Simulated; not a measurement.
# Geometry relaxation of C6H6N

The run: geometry relaxation of C6H6N, multiplicity 2, SMILES [CH2]c1cccnc1. Method and program: UKS PBE0-D4/def2-TZVP.

Figures and captions count atoms from 1; the log counts them from 0 in places.

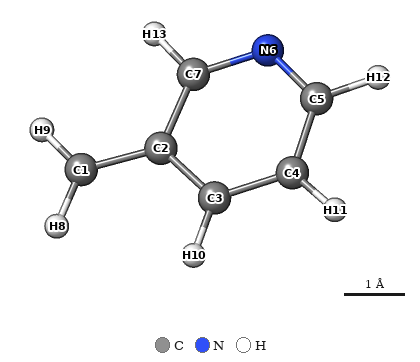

**Figure 1.** The structure as given in the input (ball-and-stick view, seen at a tilt; atoms are numbered from 1 in the order of the input). Bond lengths as drawn: C–C 1.39 to 1.44 Å, C–H 1.10 to 1.11 Å and C–N 1.33 to 1.35 Å.

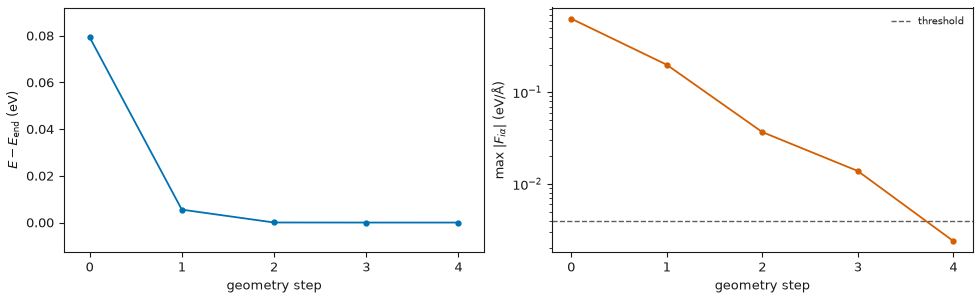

**Figure 2.** Progress of the relaxation, step by step (the first geometry is step 0 here and step 1 in the log).

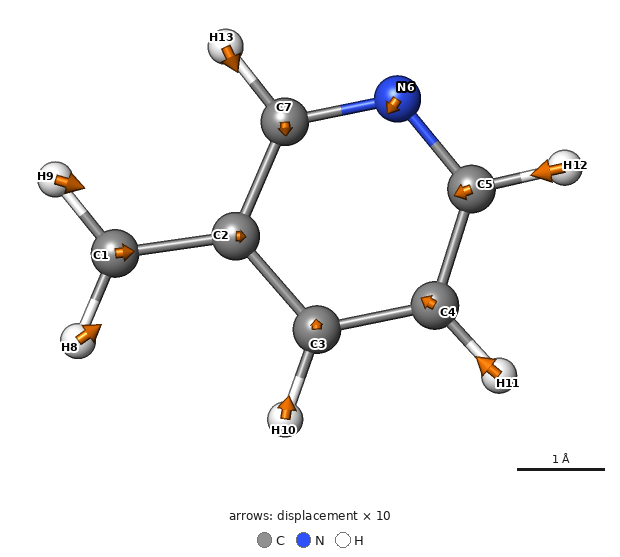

**Figure 3.** The starting structure with the displacements as orange arrows, magnified 10 times (ball-and-stick view, seen at a tilt). The two geometries are laid on each other by the best rigid fit. The energy falls by 0.079 eV in 4 geometry steps. The largest force component goes from 0.63 to 0.0024 eV/Å. The atom that moves furthest after the best rigid fit is H12 (0.042 Å). Largest moves by element: H 0.042 Å, C 0.024 Å, N 0.022 Å. Among the contacts that change: C2–C7 1.439 → 1.419 Å, C2–C3 1.432 → 1.413 Å, C5–H12 1.105 → 1.086 Å, C7–H13 1.107 → 1.088 Å. (Atoms are counted from 1 in the order of the input.)

The input that produced these results follows, with the program's output.

### Input file
```yaml
crystal:
  periodic: [false, false, false]
  atoms:
    - { symbol: C, position_ang: [2.3335075, -0.61501323, 0.10166715] }
    - { symbol: C, position_ang: [0.96607917, -0.28289578, 0.02784051] }
    - { symbol: C, position_ang: [-0.01091519, -1.13863053, -0.5747031] }
    - { symbol: C, position_ang: [-1.34366597, -0.73936106, -0.6085811] }
    - { symbol: C, position_ang: [-1.69945214, 0.50405541, -0.04569072] }
    - { symbol: "N", position_ang: [-0.80733641, 1.33578659, 0.52986249] }
    - { symbol: C, position_ang: [0.46604345, 0.95555498, 0.56281712] }
    - { symbol: H, position_ang: [2.71026137, -1.56339722, -0.3090771] }
    - { symbol: H, position_ang: [3.05443945, 0.06941644, 0.5729587] }
    - { symbol: H, position_ang: [0.3033037, -2.10278288, -1.00425353] }
    - { symbol: H, position_ang: [-2.11413865, -1.37870501, -1.06597412] }
    - { symbol: H, position_ang: [-2.75080727, 0.84305993, -0.0603993] }
    - { symbol: H, position_ang: [1.182361, 1.65202237, 1.039533] }
magnetization:
  spin_polarized: true
  initial_magnetization: 1
basis:
  gaussian: { orbitals: def2-TZVP }
hamiltonian:
  xc: pbe0
  dispersion: d4
relax:
  f_tol: 0.004
  max_steps: 150
```

Run as:
```bash
dft run input.yaml --threads 4 --pin off --max-ram 10240MiB --backend cpu --events-out ev --progress --plain --runs-dir out
```

### The program's output
```
The last accepted step is kept in [file] (removed where the run ends without a failure and the disk answers)
Engine: dft, x86_64-unknown-linux-gnu
Functional definition: PBE0
  parameter a = 0.25
  parameter kappa = 0.804
  parameter beta = 0.06672455060314922
  exchange = (1 - a)*pbe_x(kappa = kappa, mu = beta*pi^2/3) + a*exact_x
  correlation = pbe_c(beta = beta)
1499 factors; their error is unknown
mean field evaluation 1: about -7793.4008 eV, gradient 4.1e1 eV
mean field evaluation 2: about -7792.2921 eV, gradient 4.4e1 eV
mean field evaluation 4: about -7801.6119 eV, gradient 3.2e0 eV
mean field evaluation 8: about -7801.6694 eV, gradient 2.8e-1 eV
mean field evaluation 16: about -7801.6678 eV, gradient 3.5e-3 eV
mean field -7801.66779985 eV, -286.7060034842 hartree, gradient 2.1e-5 eV, S^2 0.797204; 0 other end points of the search recorded, 0 dependent functions left out
the calculation of the forces begins
reference -7801.66783053 eV, -286.7060046115 hartree; 25, 24 occupied and 228, 229 virtual orbitals, 1499 factors
relax step   1: F+E_penalty+E_count = -7801.95038223 eV  Δ(F+E_penalty+E_count) = +0.000e0 eV  max|allowed force component| = 6.347e-1 eV/Å  Δτ_max = 0.0000 Å  (41 SCF iters, accepted)
these checks for a lower state are left out or cut short: starts, cluster_reference, orbital_swaps, neighbouring_geometries, increment
1499 factors; their error is unknown
mean field -7801.73976527 eV, -286.7086481647 hartree, gradient 1.1e-5 eV, S^2 0.793504; 0 other end points of the search recorded, 0 dependent functions left out
the calculation of the forces begins
reference -7801.73979574 eV, -286.7086492844 hartree; 25, 24 occupied and 228, 229 virtual orbitals, 1499 factors
relax step   2: F+E_penalty+E_count = -7802.02424245 eV  Δ(F+E_penalty+E_count) = -7.386e-2 eV  max|allowed force component| = 1.996e-1 eV/Å  Δτ_max = 0.0322 Å  (44 SCF iters, accepted)
these checks for a lower state are left out or cut short: starts, cluster_reference, orbital_swaps, neighbouring_geometries, increment
1499 factors; their error is unknown
mean field evaluation 32: about -7801.7490 eV, gradient 2.0e-3 eV
mean field -7801.74461087 eV, -286.7088262371 hartree, gradient 1.2e-5 eV, S^2 0.791996; 0 other end points of the search recorded, 0 dependent functions left out
the calculation of the forces begins
reference -7801.74464128 eV, -286.7088273544 hartree; 25, 24 occupied and 228, 229 virtual orbitals, 1499 factors
relax step   3: F+E_penalty+E_count = -7802.02974631 eV  Δ(F+E_penalty+E_count) = -5.504e-3 eV  max|allowed force component| = 3.688e-2 eV/Å  Δτ_max = 0.0100 Å  (45 SCF iters, accepted)
these checks for a lower state are left out or cut short: starts, cluster_reference, orbital_swaps, neighbouring_geometries, increment
1499 factors; their error is unknown
mean field -7801.74465216 eV, -286.7088277546 hartree, gradient 1.2e-5 eV, S^2 0.791947; 0 other end points of the search recorded, 0 dependent functions left out
the calculation of the forces begins
reference -7801.74468257 eV, -286.7088288720 hartree; 25, 24 occupied and 228, 229 virtual orbitals, 1499 factors
relax step   4: F+E_penalty+E_count = -7802.02977090 eV  Δ(F+E_penalty+E_count) = -2.460e-5 eV  max|allowed force component| = 1.388e-2 eV/Å  Δτ_max = 0.0006 Å  (43 SCF iters, accepted)
these checks for a lower state are left out or cut short: starts, cluster_reference, orbital_swaps, neighbouring_geometries, increment
1499 factors; their error is unknown
mean field -7801.74466136 eV, -286.7088280924 hartree, gradient 2.7e-5 eV, S^2 0.791909; 0 other end points of the search recorded, 0 dependent functions left out
the calculation of the forces begins
reference -7801.74469176 eV, -286.7088292098 hartree; 25, 24 occupied and 228, 229 virtual orbitals, 1499 factors
relax step   5: F+E_penalty+E_count = -7802.02977528 eV  Δ(F+E_penalty+E_count) = -4.380e-6 eV  max|allowed force component| = 2.392e-3 eV/Å  Δτ_max = 0.0004 Å  (42 SCF iters, accepted)
1499 factors; their error is unknown
mean field evaluation 64: about -7801.7450 eV, gradient 5.8e-1 eV
mean field -7801.74466136 eV, -286.7088280924 hartree, gradient 2.0e-5 eV, S^2 0.791909; 1 other end points of the search recorded, 0 dependent functions left out
the calculation of the forces begins
reference -7801.74469176 eV, -286.7088292098 hartree; 25, 24 occupied and 228, 229 virtual orbitals, 1499 factors
Total energy: -7802.02980569 eV, -286.7193069534 hartree
Atom 0 at     2.310531    -0.610142     0.100108 Å, force    -0.000890    -0.000405    -0.000552 eV/Å
Atom 1 at     0.953452    -0.282214     0.026031 Å, force     0.002131     0.000470    -0.000259 eV/Å
Atom 2 at    -0.009354    -1.127505    -0.568799 Å, force    -0.000586     0.000032     0.000075 eV/Å
Atom 3 at    -1.326442    -0.733117    -0.602403 Å, force    -0.000595    -0.000709     0.000264 eV/Å
Atom 4 at    -1.678860     0.494565    -0.046722 Å, force     0.001080     0.001517    -0.001858 eV/Å
Atom 5 at    -0.795974     1.318101     0.522921 Å, force    -0.000588    -0.000865    -0.000144 eV/Å
Atom 6 at     0.463987     0.940202     0.554627 Å, force     0.000282    -0.000805     0.002392 eV/Å
Atom 7 at     2.683553    -1.542718    -0.303387 Å, force    -0.000304     0.000402     0.000319 eV/Å
Atom 8 at     3.019159     0.063979     0.563944 Å, force    -0.000535    -0.000073    -0.000032 eV/Å
Atom 9 at     0.300084    -2.077234    -0.991998 Å, force    -0.000416     0.000415    -0.000104 eV/Å
Atom 10 at    -2.085901    -1.361577    -1.052410 Å, force     0.000677    -0.000110     0.000279 eV/Å
Atom 11 at    -2.711146     0.830629    -0.059720 Å, force     0.000383    -0.000293     0.000749 eV/Å
Atom 12 at     1.166590     1.626140     1.023808 Å, force    -0.000639     0.000422    -0.001128 eV/Å
Dipole moment:     0.139107    -0.388832    -0.171117 e Å
```

### Trajectory as extended XYZ (Å, eV, eV/Å), 5 frames, from step=1 to step=5
```
13
Properties=species:S:1:pos:R:3:forces:R:3 step=1 energy=-7801.95038
C     2.3335   -0.6150    0.1017    0.0021   0.0126   0.0065
C     0.9661   -0.2829    0.0278   -0.3002   0.0654  -0.0197
C    -0.0109   -1.1386   -0.5747   -0.0874   0.2207   0.0960
C    -1.3437   -0.7394   -0.6086    0.2239   0.1352   0.1073
C    -1.6995    0.5041   -0.0457    0.1533  -0.1201  -0.0341
N    -0.8073    1.3358    0.5299    0.2617  -0.6130  -0.2623
C     0.4660    0.9556    0.5628   -0.0859  -0.1377  -0.0836
H     2.7103   -1.5634   -0.3091   -0.2088   0.5217   0.2257
H     3.0544    0.0694    0.5730   -0.3987  -0.3759  -0.2593
H     0.3033   -2.1028   -1.0043   -0.1641   0.4953   0.2199
H    -2.1141   -1.3787   -1.0660    0.4088   0.3478   0.2472
H    -2.7508    0.8431   -0.0604    0.6347  -0.1730   0.0250
H     1.1824    1.6520    1.0395   -0.4394  -0.3791  -0.2686
13
Properties=species:S:1:pos:R:3:forces:R:3 step=2 energy=-7802.02424
C     2.3155   -0.6114    0.1004    0.0314   0.0009   0.0061
C     0.9572   -0.2825    0.0266   -0.1530   0.0371  -0.0083
C    -0.0097   -1.1312   -0.5707    0.0095   0.0771   0.0403
C    -1.3301   -0.7351   -0.6040    0.0523   0.0537   0.0362
C    -1.6828    0.4972   -0.0463    0.0115  -0.0321  -0.0132
N    -0.7990    1.3243    0.5255    0.0645  -0.1996  -0.0893
C     0.4637    0.9448    0.5571    0.0244  -0.0535  -0.0235
H     2.6888   -1.5481   -0.3051   -0.0508   0.1361   0.0595
H     3.0273    0.0652    0.5661   -0.1012  -0.0999  -0.0681
H     0.3010   -2.0845   -0.9957   -0.0428   0.1308   0.0585
H    -2.0923   -1.3664   -1.0559    0.1034   0.0966   0.0666
H    -2.7201    0.8334   -0.0598    0.1632  -0.0461   0.0053
H     1.1701    1.6333    1.0278   -0.1122  -0.1011  -0.0702
13
Properties=species:S:1:pos:R:3:forces:R:3 step=3 energy=-7802.02975
C     2.3101   -0.6099    0.1001    0.0154  -0.0043   0.0004
C     0.9537   -0.2822    0.0260   -0.0369   0.0044  -0.0045
C    -0.0094   -1.1277   -0.5689    0.0157   0.0068   0.0065
C    -1.3261   -0.7331   -0.6023    0.0011  -0.0005   0.0001
C    -1.6783    0.4945   -0.0467   -0.0094   0.0108   0.0021
N    -0.7960    1.3187    0.5232   -0.0014  -0.0167  -0.0083
C     0.4637    0.9402    0.5546    0.0165   0.0011   0.0051
H     2.6827   -1.5425   -0.3034    0.0039  -0.0047  -0.0016
H     3.0187    0.0639    0.5639    0.0037   0.0032   0.0023
H     0.3002   -2.0772   -0.9920   -0.0003  -0.0046  -0.0027
H    -2.0856   -1.3613   -1.0522   -0.0049  -0.0030  -0.0021
H    -2.7106    0.8301   -0.0599   -0.0051   0.0025   0.0008
H     1.1666    1.6257    1.0236    0.0016   0.0050   0.0019
13
Properties=species:S:1:pos:R:3:forces:R:3 step=4 energy=-7802.02977
C     2.3104   -0.6100    0.1001    0.0054  -0.0025  -0.0002
C     0.9536   -0.2822    0.0260   -0.0139   0.0017  -0.0012
C    -0.0094   -1.1276   -0.5689    0.0062   0.0029   0.0024
C    -1.3263   -0.7331   -0.6024    0.0001  -0.0008  -0.0007
C    -1.6787    0.4946   -0.0469   -0.0035   0.0041   0.0031
N    -0.7960    1.3184    0.5231   -0.0006  -0.0086  -0.0047
C     0.4638    0.9401    0.5548    0.0083   0.0023   0.0010
H     2.6833   -1.5427   -0.3034    0.0009  -0.0004  -0.0002
H     3.0190    0.0639    0.5641    0.0003   0.0007   0.0004
H     0.3002   -2.0772   -0.9921   -0.0011  -0.0009  -0.0005
H    -2.0859   -1.3615   -1.0522   -0.0006  -0.0006  -0.0006
H    -2.7110    0.8304   -0.0597   -0.0004   0.0010   0.0000
H     1.1667    1.6260    1.0235   -0.0012   0.0010   0.0011
13
Properties=species:S:1:pos:R:3:forces:R:3 step=5 energy=-7802.02977
C     2.3105   -0.6101    0.1001   -0.0009  -0.0004  -0.0006
C     0.9535   -0.2822    0.0260    0.0021   0.0005  -0.0003
C    -0.0094   -1.1275   -0.5688   -0.0006   0.0000   0.0001
C    -1.3264   -0.7331   -0.6024   -0.0006  -0.0007   0.0003
C    -1.6789    0.4946   -0.0467    0.0011   0.0015  -0.0019
N    -0.7960    1.3181    0.5229   -0.0006  -0.0009  -0.0001
C     0.4640    0.9402    0.5546    0.0003  -0.0008   0.0024
H     2.6836   -1.5427   -0.3034   -0.0003   0.0004   0.0003
H     3.0192    0.0640    0.5639   -0.0005  -0.0001   0.0000
H     0.3001   -2.0772   -0.9920   -0.0004   0.0004  -0.0001
H    -2.0859   -1.3616   -1.0524    0.0007  -0.0001   0.0003
H    -2.7111    0.8306   -0.0597    0.0004  -0.0003   0.0007
H     1.1666    1.6261    1.0238   -0.0006   0.0004  -0.0011
```

### Key numbers

| quantity | value |
| --- | --- |
| outcome | converged |
| total energy | −7802.0298 eV |
| mean-field energy | −7801.7447 eV |
| ⟨S²⟩ | 0.792 |
| SCF solution under orbital rotations | stable |
| largest force (length of the vector) at the end | 0.003 eV/Å |
| hardware | 4 threads of Intel Xeon @ 2.50GHz (Skylake/Cascade Lake), 189 GiB of memory available, shared host |
| wall time | 1.9 min (CPU time 6.5 min) |
| peak memory | 0.92 GiB |
